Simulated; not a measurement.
# Atoms in Si₃Ge₅

Si₃Ge₅, orthorhombic, space group Cmm2 (No. 35), a = 7.817 Å, b = 7.822 Å and c = 5.527 Å. Cell and atoms were relaxed with LDA.

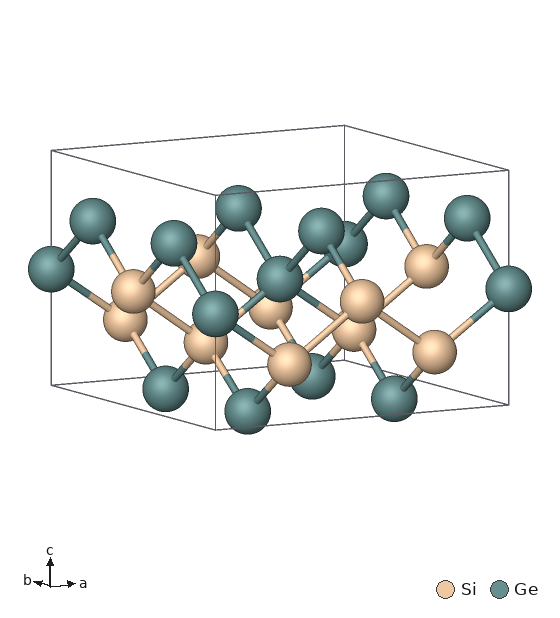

The frame is the conventional cell.

Of the 6 Si atoms in the cell, 2 have two Ge and two Si neighbours, 2.35–2.38 Å away, at the corners of a tetrahedron. The other 4 have three Ge and one Si neighbours, 2.35–2.38 Å away, at the corners of a tetrahedron. Of the 10 Ge atoms in the cell, 6 have two Ge and two Si neighbours, 2.38–2.42 Å away, at the corners of a tetrahedron. The other 4 have three Ge and one Si neighbours, 2.38–2.42 Å away, at the corners of a tetrahedron. Taken together, the bonds run through the whole crystal in three dimensions.

The conventional cell holds 2 formula units in 338.0 Å³, which makes a density of 4.40 g/cm³. This arrangement was built for the calculation; it isn't taken from a measured crystal.

Measured cost: 41 s on 4 threads of Arm Neoverse V2, shared host (cell relaxation, LDA, Si3Ge5, 8 atoms, k-mesh 6×6×6, cutoff 420 eV).
